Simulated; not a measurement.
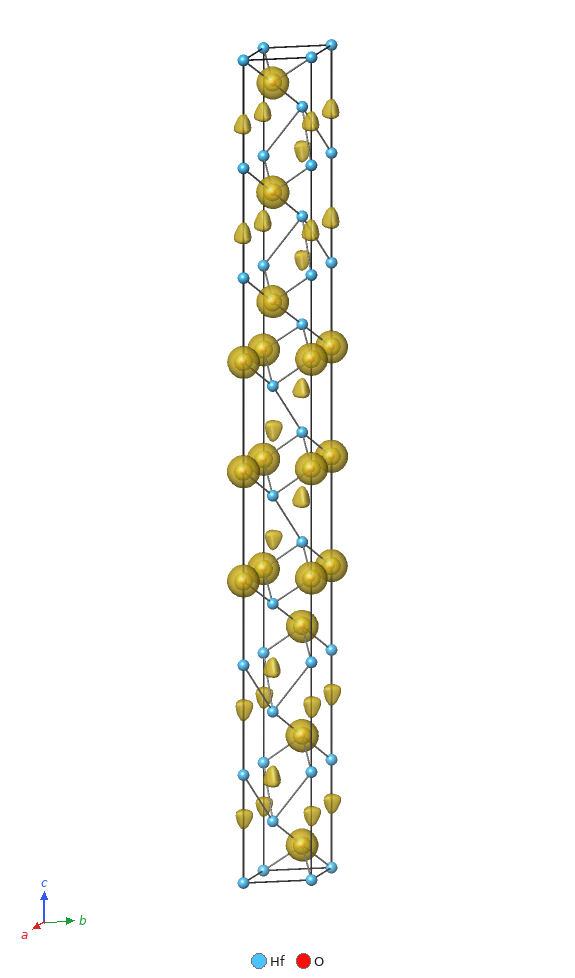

Hf$_{5}$O$_{3}$. Isosurface of the ELF at 0.75 (yellow), seen slightly off an axis. Only the valence region is drawn (cores and ρ < 0.01 e/Å³ removed). Sticks mark near contacts.

Space group R-3m; a generated structure, not necessarily the stable one.

Level of theory: DFT PBE, scalar-relativistic, plane waves, PAW.

In a PAW calculation such maps are meaningful between the atoms, not at the nuclei.

Describe the localisation domains.

The ELF exceeds this value in nine regions wrapped around O (the valence shell of each) and twelve pockets between the atoms, centred on no nucleus (multi-centre or interstitial), counted in one cell of 24 atoms. Any copies at cell faces, edges or corners count once.

Values along some short contacts:
Hf–O (2.28 Å): the ELF peaks at about 0.80 in the valence shell of O, 0.6 Å from its nucleus, and drops to about 0.10 between the two atoms; no localised pair shows between them. Hf–Hf (3.07 Å): the ELF is about 0.25 at the midpoint; no shared electron pair shows on this line.

Run time: the PBE single point behind this (8 atoms in its input) took 4 min of wall time on one thread of Intel Xeon Platinum 8488C (Sapphire Rapids), with a peak memory of 2.3 GiB. The host was shared, so the time is rough. The program was a development build.
